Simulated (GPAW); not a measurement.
# MgSe: crystal density minus free atoms

MgSe in the hexagonal space group P6₃mc, with a = 4.248 Å and c = 6.881 Å. Plotted is the density by PBE in GPAW (a 450 eV cutoff and 5 × 5 × 3 k-points) minus the superposed densities of free spherical atoms, in a plane that holds the shortest Se–Mg distance. The geometry is the one relaxed with PBE. Green marks more electrons than in the free atoms, pink fewer; grey discs hide the 0.65 Å about each nucleus in or near the plane.

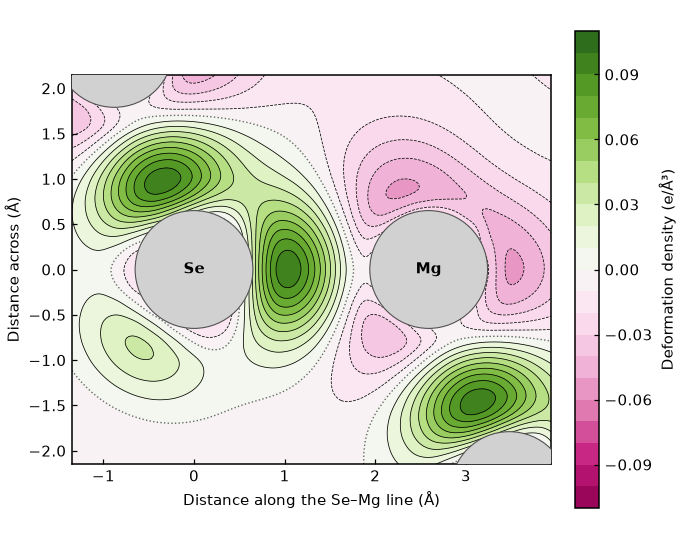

## Read from the plot

1. Does electron density gather or thin out halfway between Se and Mg?
2. How far apart are Se and Mg?
3. By how much does the density change from one colour step to the next?

## Answers

1. It gathers: the map stands at 0.079 e/Å³ there.
2. 2.59 Å, read along the horizontal axis.
3. By 0.01 e/Å³.

Counted over the region closer to an atom than to any other, the charges are Se −0.35 e and Mg +0.35 e (positive where electrons were lost). Charges counted in this way are much smaller than oxidation numbers. MgSe normally takes another structure (Fm3̄m).

Unless a measurement is named, the values are calculated.

The run (GPAW, SCF and density, PBE, MgSe, 4 atoms, k-mesh 5×5×3, cutoff 450 eV) took 11 s on 4 MPI ranks of Arm Neoverse N1, shared host.
